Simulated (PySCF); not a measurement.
**CH9BO3Si2 (SMILES CO[SiH2]OBO[SiH3]): density, localisation and related maps**

```yaml
atoms:
  - { symbol: C, position_ang: [-3.2193, 0.2462, -0.0139] }
  - { symbol: O, position_ang: [-2.1230, -0.6100, 0.1343] }
  - { symbol: Si, position_ang: [-0.6884, -0.6326, -0.6078] }
  - { symbol: O, position_ang: [-0.0134, 0.8384, -0.5497] }
  - { symbol: B, position_ang: [1.0301, 1.6209, -0.2870] }
  - { symbol: O, position_ang: [2.1808, 1.1653, 0.2007] }
  - { symbol: Si, position_ang: [3.1073, -0.0220, 0.7796] }
  - { symbol: H, position_ang: [-2.9011, 1.2906, -0.0413] }
  - { symbol: H, position_ang: [-3.7587, 0.0148, -0.9357] }
  - { symbol: H, position_ang: [-3.8833, 0.0926, 0.8382] }
  - { symbol: H, position_ang: [-0.0479, -1.6619, 0.1931] }
  - { symbol: H, position_ang: [-0.7660, -0.8882, -2.0474] }
  - { symbol: H, position_ang: [0.9292, 2.7787, -0.4964] }
  - { symbol: H, position_ang: [4.3931, 0.1965, 0.1184] }
  - { symbol: H, position_ang: [3.1631, 0.2068, 2.2239] }
  - { symbol: H, position_ang: [2.5901, -1.3595, 0.4796] }
```

Geometry: GFN2-xTB.

Theory: PySCF 2.14.0, B3LYP/def2-SVPD, SCF density, gas phase.

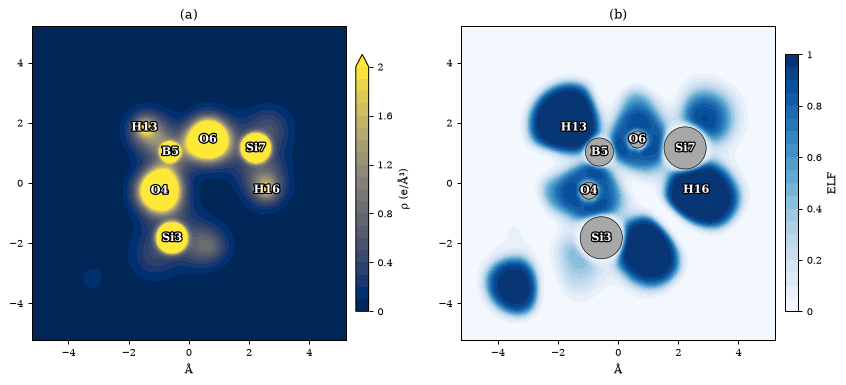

Figure 1. (a) total electron density; (b) ELF on the plane of atoms Si3, O4 and B5. Grey discs cover the atomic cores in the ELF map.

Q: Interpret the plot.

A: Atoms in the plane: Si, O, B and H.
B–O (1.33 Å): the density is about 2.2 e/Å³ at the midpoint; the ELF peaks at about 0.90 between the atoms (a short, strongly polar bond).
Si–O (1.61 Å): ρ is about 1.1 e/Å³ halfway; the ELF peaks at about 0.85 between the atoms; a polar covalent bond.
B–H (1.18 Å): ρ is about 1.3 e/Å³ halfway; the ELF climbs to about 1 towards the hydrogen, as it does in any bond to H; an ordinary covalent bond to hydrogen.
Si–H (1.47 Å): ρ at the midpoint is about 0.81 e/Å³; the ELF climbs to about 1 towards the hydrogen.
The ELF also peaks beside O4 and O6, away from the bonds: lone-pair regions.

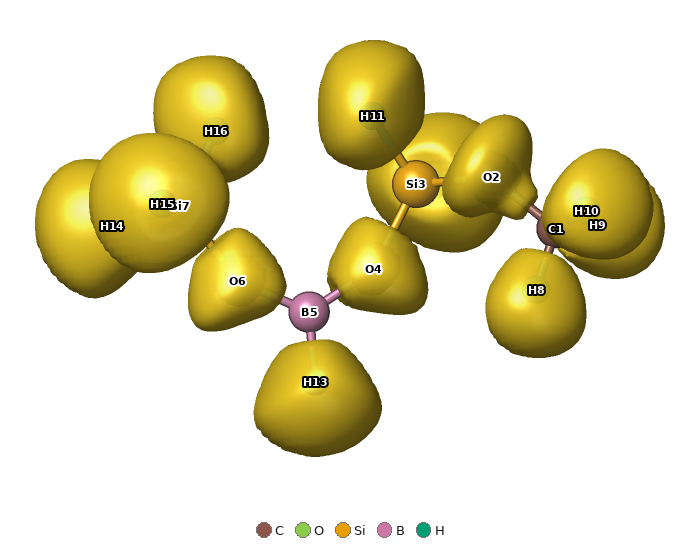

Figure 2. Isosurface of the ELF at 0.75 (yellow), seen across its widest extent. Core shells and regions of very low density are left out.

Q: Identify the bonds, lone pairs and shells in this picture.

A: At this value the surface marks out nine regions around hydrogen nuclei and three regions on O in which the atom's valence shell and bonds are merged.


 C–O (1.40 Å): the ELF peaks at about 0.90 between the atoms: a polar covalent bond.

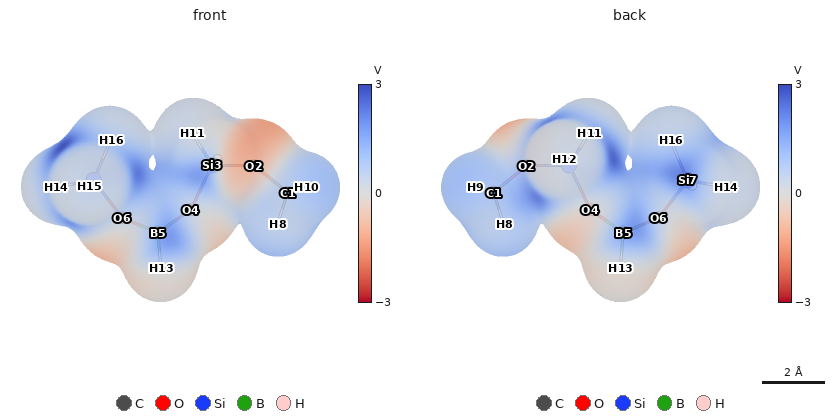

Figure 3. The electrostatic potential painted on the density surface at 0.004 e/bohr³, seen from the front and from behind; the colour scale runs from red (negative) to blue (positive).

Q: Which sites attract a positive test charge, and which a negative one?

A: A positive charge is drawn to the negative regions and a negative charge to the positive ones. The most negative region (about −1.3 V) lies over O2, the most positive (about +2.5 V) over Si3 and Si7. O2 is a likely acceptor of a hydrogen bond.

Q: What dipole moment does the calculation give?

A: Its dipole moment is 0.61 D.

The TDDFT B3LYP/def2-SVPD run behind this (16 atoms in its input) took 83 s of wall time on one thread of Intel Xeon at 2.7 GHz, with a peak memory of 0.87 GiB. The host was shared, so the time is rough.
